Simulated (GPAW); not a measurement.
## Run report: SnHF2, property calculation

SnHF2, multiplicity 2, SMILES [F][SnH][F], computed with WC/real-space grid, UKS, scalar-relativistic datasets (GPAW 26.7.0).

The geometry: force field.

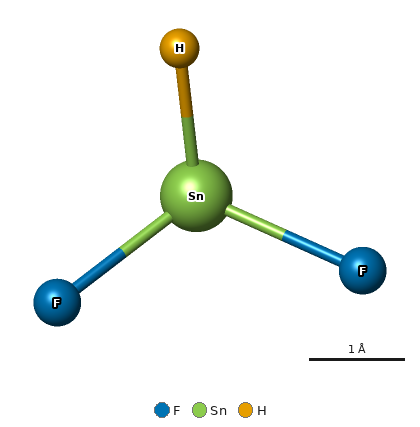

The structure (ball-and-stick view, seen on its broad side). Sticks mark near contacts. Bond lengths as drawn: F–Sn 1.93 to 2.01 Å and H–Sn 1.75 Å.

Results in brief:

```tsv
quantity	value
outcome	converged
energy relative to the program's reference atoms	−16.2108 eV
dipole moment	3.02 D
hardware	1 thread of Intel Xeon @ 2.70GHz, 189 GiB of memory available, shared host
wall time	2.9 min
peak memory	0.96 GiB
```

Notes:

Further notes kept with the run: datasets made with stock radii, not tested.

Input file (run.py):
```python
import numpy as np
from ase import Atoms
from ase.units import Debye
from gpaw import GPAW, setup_paths
from gpaw.analyse.hirshfeld import HirshfeldPartitioning
from gpaw.atom.configurations import parameters
from gpaw.atom.generator import Generator

# Set up the molecule
system = Atoms("FSnFH",
    positions=[[  0.674300,  -1.360000,   1.100000],
               [ -0.462600,  -0.018600,   0.133500],
               [  0.295500,   1.751800,   0.311800],
               [ -0.451700,  -0.433500,  -1.565500]])
system.set_cell([13.0, 13.0, 13.0])
system.center()
system.set_initial_magnetic_moments([1.0, 0.0, 0.0, 0.0])

# Generate the setups first
for symbol in ["F", "H", "Sn"]:
    Generator(symbol, xcname="WC", scalarrel=True, nofiles=True, txt=None).run(**parameters[symbol])
setup_paths.insert(0, ".")

# Calculator
dft = GPAW(mode="fd",
           poissonsolver={"name": "MomentCorrectionPoissonSolver", "poissonsolver": "fast", "moment_corrections": 4},
           symmetry="off",
           h=0.2,
           occupations={"name": "fermi-dirac", "width": 0.0, "fixmagmom": True},
           xc="WC",
           maxiter=100,
           legacy_gpaw=True,
           txt="-")
system.calc = dft

energy = system.get_potential_energy()
print(f"Energy: {energy:.5f} eV")
dipole = system.get_dipole_moment() / Debye
print(f"Dipole                  {np.linalg.norm(dipole):.3f} D")
print("Moments:", system.get_magnetic_moments().round(3))
hirshfeld = HirshfeldPartitioning(dft)
charges = hirshfeld.get_charges()
volumes = hirshfeld.get_effective_volume_ratios()
for symbol, q, v in zip(system.symbols, charges, volumes):
    print(f'{symbol:2} charge {q:7.3f}  volume ratio {v:6.3f}')
```

Launch command:
```bash
python3 run.py
```

Log:
```
___ ___ ___ _ _ _
 |   |   |_  | | | |
 | | | | | . | | | |
 |__ |  _|___|_____|  26.7.0
 |___|_|

units:  Angstrom and eV
cores:  1
OpenMP: False

Versions:
  Python: 3.12.14
  ASE:    3.29.0
  Numpy:  2.5.5
  Scipy:  1.18.1
  Libxc:  7.0.0

Input parameters:
  h: 0.2
  maxiter: 100
  mode: fd
  occupations: {fixmagmom: True,
                name: fermi-dirac,
                width: 0.0}
  poissonsolver: {moment_corrections: 4,
                  name: MomentCorrectionPoissonSolver,
                  poissonsolver: fast}
  symmetry: off
  xc: WC

System changes: positions, numbers, cell, pbc, initial_charges, initial_magmoms

Initialize ...

species:
  F:
    name:    Fluorine
    Z:       9.0
    valence: 7
    core:    2
    charge:  0.0  # [|e|]
    file:    F.WC
    compensation charges:
      type: gauss
      rc: 0.20  # [Å]
      lmax: 2
    cutoffs:
      filter: 1.14  # [Å]
      core: 0.74  # [Å]
    projectors
    | kind |    occ | energy [eV] | rcut [Å] |
    |------|--------|-------------|----------|
    |   2s |  2.000 |     -29.742 |    0.635 |
    |   2p |  5.000 |     -11.086 |    0.635 |
    |    s |        |      -2.530 |    0.635 |
    |    p |        |      16.125 |    0.635 |
    |    d |        |       0.000 |    0.635 |

    Using partial waves for F as LCAO basis

  Sn:
    name:    Tin
    Z:       50.0
    valence: 14
    core:    36
    charge:  0.0  # [|e|]
    file:    Sn.WC
    compensation charges:
      type: gauss
      rc: 0.38  # [Å]
      lmax: 2
    cutoffs:
      filter: 2.23  # [Å]
      core: 2.35  # [Å]
    projectors
    | kind |    occ | energy [eV] | rcut [Å] |
    |------|--------|-------------|----------|
    |   5s |  2.000 |     -10.598 |    1.201 |
    |   5p |  2.000 |      -3.707 |    1.270 |
    |   4d | 10.000 |     -25.774 |    1.185 |
    |    s |        |      16.614 |    1.201 |
    |    p |        |      23.504 |    1.270 |
    |    d |        |       1.438 |    1.185 |

    Using partial waves for Sn as LCAO basis

  H:
    name:    Hydrogen
    Z:       1.0
    valence: 1
    core:    0
    charge:  0.0  # [|e|]
    file:    H.WC
    compensation charges:
      type: gauss
      rc: 0.15  # [Å]
      lmax: 2
    cutoffs:
      filter: 0.85  # [Å]
      core: 0.53  # [Å]
    projectors
    | kind |    occ | energy [eV] | rcut [Å] |
    |------|--------|-------------|----------|
    |   1s |  1.000 |      -6.369 |    0.476 |
    |    s |        |      20.842 |    0.476 |
    |    p |        |       0.000 |    0.476 |

    Using partial waves for H as LCAO basis

Reference energy: -173423.060446  # eV

Spin-polarized calculation.
Initial magnetic moment: 1.000000

Convergence criteria:
 Maximum [total energy] change in last 3 cyles: 0.0005 eV / valence electron
 Maximum integral of absolute [dens]ity change: 0.0001 electrons / valence electron
 Maximum integral of absolute [eigenst]ate change: 4e-08 eV^2 / valence electron
 Maximum number of scf [iter]ations: 100
 (Square brackets indicate name in SCF output, whereas a 'c' in
 the SCF output indicates the quantity has converged.)

Symmetries present (total): 1

  ( 1  0  0)
  ( 0  1  0)
  ( 0  0  1)

1 k-point (Gamma)
1 k-point in the irreducible part of the Brillouin zone
       k-points in crystal coordinates                weights
   0:     0.00000000    0.00000000    0.00000000          1/1

Wave functions: Uniform real-space grid
  Kinetic energy operator: 6*3+1=19 point O(h^6) finite-difference Laplacian
  ScaLapack parameters: grid=1x1, blocksize=None
  Wavefunction extrapolation:
    Improved wavefunction reuse through dual PAW basis

Occupation numbers: Fixed magnetic moment: 1.000
# Zero width

Eigensolver
   Davidson(niter=2)

Densities:
  Coarse grid: 64*64*64 grid
  Fine grid: 128*128*128 grid
  Total Charge: 0.000000

Density mixing:
  Method: fullspin
  Backend: msr1
  Linear mixing parameter: 0.05
  old densities: 10
  Width of damping distribution: 1.1
  Damping of long wavelength oscillations: 1  # (no daming)

Hamiltonian:
  XC and Coulomb potentials evaluated on a 128*128*128 grid
  Using the WC Exchange-Correlation functional
  Interpolation: tri-quintic (5. degree polynomial)
  Poisson solver: FastPoissonSolver using
    Stencil: 6*3+1=19 point O(h^6) finite-difference Laplacian
    FFT axes: []
    FST axes: [np.int64(0), np.int64(1), np.int64(2)]

    1 moment corrections:
      [center] range(0, 4)

XC parameters: WC with 2 nearest neighbor stencil

Memory estimate:
  Process memory now: 330.36 MiB
  Calculator: 292.59 MiB
    Density: 112.30 MiB
      Arrays: 68.23 MiB
      Localized functions: 5.91 MiB
      Mixer: 38.15 MiB
    Hamiltonian: 66.77 MiB
      Arrays: 50.70 MiB
      XC: 0.00 MiB
      Poisson: 15.63 MiB
      vbar: 0.45 MiB
    Wavefunctions: 113.51 MiB
      Arrays psit_nG: 68.68 MiB
      Eigensolver: 43.90 MiB
      Projections: 0.01 MiB
      Projectors: 0.92 MiB

Total number of cores used: 1

Number of atoms: 4
Number of atomic orbitals: 18
Number of bands in calculation: 18
Number of valence electrons: 29
Bands to converge: occupied

... initialized

Initializing position-dependent things.

Density initialized from atomic densities
Creating initial wave functions:
  18 bands from LCAO basis set

         .-------------------------------.
        /|                               |
       / |                               |
      /  |                               |
     /   |                               |
    /    |                               |
   /     |                               |
  /      |                               |
 *       |                               |
 |       |                               |
 |       |            F                  |
 |       |           F                   |
 |       |         Sn                    |
 |       |                               |
 |       |         H                     |
 |       |                               |
 |       .-------------------------------.
 |      /                               /
 |     /                               /
 |    /                               /
 |   /                               /
 |  /                               /
 | /                               /
 |/                               /
 *-------------------------------*

Atomic positions and initial magnetic moments

Positions:
   0 F      7.068450    4.944100    7.832750    ( 0.0000,  0.0000,  1.0000)
   1 Sn     5.931550    6.285500    6.866250    ( 0.0000,  0.0000,  0.0000)
   2 F      6.689650    8.055900    7.044550    ( 0.0000,  0.0000,  0.0000)
   3 H      5.942450    5.870600    5.167250    ( 0.0000,  0.0000,  0.0000)

Unit cell:
           periodic     x           y           z      points  spacing
  1. axis:    no    13.000000    0.000000    0.000000    64     0.2031
  2. axis:    no     0.000000   13.000000    0.000000    64     0.2031
  3. axis:    no     0.000000    0.000000   13.000000    64     0.2031

  Lengths:  13.000000  13.000000  13.000000
  Angles:   90.000000  90.000000  90.000000

Effective grid spacing dv^(1/3) = 0.2031

iter:   1 00:00:14   -17.799053                   +1.0019
iter:   2 00:00:21   -17.314269   -0.28  -0.98    +1.0018
iter:   3 00:00:28   -16.098134   +0.20  -1.01    +1.0008
iter:   4 00:00:38   -16.180724   -0.62  -1.43    +1.0003
iter:   5 00:00:45   -16.209856   -1.25  -1.83    +1.0000
iter:   6 00:00:52   -16.210449   -1.80  -2.32    +1.0000
iter:   7 00:01:01   -16.210727c  -2.44  -2.55    +1.0000
iter:   8 00:01:07   -16.210783c  -3.01  -2.95    +1.0000
iter:   9 00:01:13   -16.210841c  -3.32  -3.28    +1.0000
iter:  10 00:01:20   -16.210840c  -3.98  -3.58    +1.0000
iter:  11 00:01:29   -16.210842c  -4.36  -3.93    +1.0000
iter:  12 00:01:36   -16.210843c  -4.82  -4.25c   +1.0000
iter:  13 00:01:43   -16.210843c  -5.14  -4.60c   +1.0000
iter:  14 00:01:50   -16.210844c  -5.48  -4.94c   +1.0000
iter:  15 00:02:00   -16.210844c  -5.75  -5.15c   +1.0000
iter:  16 00:02:09   -16.210844c  -6.01  -5.39c   +1.0000
iter:  17 00:02:18   -16.210844c  -6.30  -5.47c   +1.0000
iter:  18 00:02:25   -16.210844c  -6.62  -5.52c   +1.0000
iter:  19 00:02:31   -16.210844c  -6.91  -5.62c   +1.0000
iter:  20 00:02:37   -16.210844c  -7.12  -5.77c   +1.0000
iter:  21 00:02:44   -16.210844c  -7.50c -5.69c   +1.0000

Converged after 21 iterations.

Dipole moment: (-0.518976, -0.075837, -0.345872) |e|*Ang

Total magnetic moment: (0.000000, 0.000000, 1.000000)
Local magnetic moments:
   0 F  ( 0.000000,  0.000000,  0.066710)
   1 Sn ( 0.000000,  0.000000,  0.236681)
   2 F  ( 0.000000,  0.000000,  0.061898)
   3 H  ( 0.000000,  0.000000,  0.076027)

Energy contributions relative to reference atoms: (reference = -173423.060446)

Kinetic:        +21.206756
Potential:      -22.735017
External:        +0.000000
XC:             -15.297148
Entropy (-ST):   +0.000000
Local:           +0.614565
SIC:             +0.000000
--------------------------
Free energy:    -16.210844
Extrapolated:   -16.210844

Spin contamination: 0.031761 electrons
                   Up                     Down
 Band  Eigenvalues  Occupancy  Eigenvalues  Occupancy
    0    -28.98882    1.00000    -28.87254    1.00000
    1    -28.39999    1.00000    -28.27404    1.00000
    2    -27.07415    1.00000    -26.95415    1.00000
    3    -26.97330    1.00000    -26.89119    1.00000
    4    -26.96364    1.00000    -26.86460    1.00000
    5    -26.55821    1.00000    -26.43576    1.00000
    6    -26.16721    1.00000    -26.07399    1.00000
    7    -13.34707    1.00000    -12.98658    1.00000
    8    -10.43830    1.00000    -10.22554    1.00000
    9    -10.19117    1.00000     -9.86241    1.00000
   10     -9.60898    1.00000     -9.45313    1.00000
   11     -9.18498    1.00000     -9.01632    1.00000
   12     -9.03772    1.00000     -8.92656    1.00000
   13     -8.85483    1.00000     -8.69378    1.00000
   14     -6.37155    1.00000     -5.21343    0.00000
   15     -2.22011    0.00000     -1.91400    0.00000
   16     -1.66949    0.00000     -1.31188    0.00000
   17     -0.68069    0.00000     -0.16725    0.00000

Fermi levels: -3.71677, -5.79249

Energy: -16.21084 eV
Dipole                  3.018 D
Moments: [0.067 0.237 0.062 0.076]
F  charge  -0.278  volume ratio  1.045
Sn charge   0.574  volume ratio  0.818
F  charge  -0.257  volume ratio  1.022
H  charge  -0.035  volume ratio  0.722
```
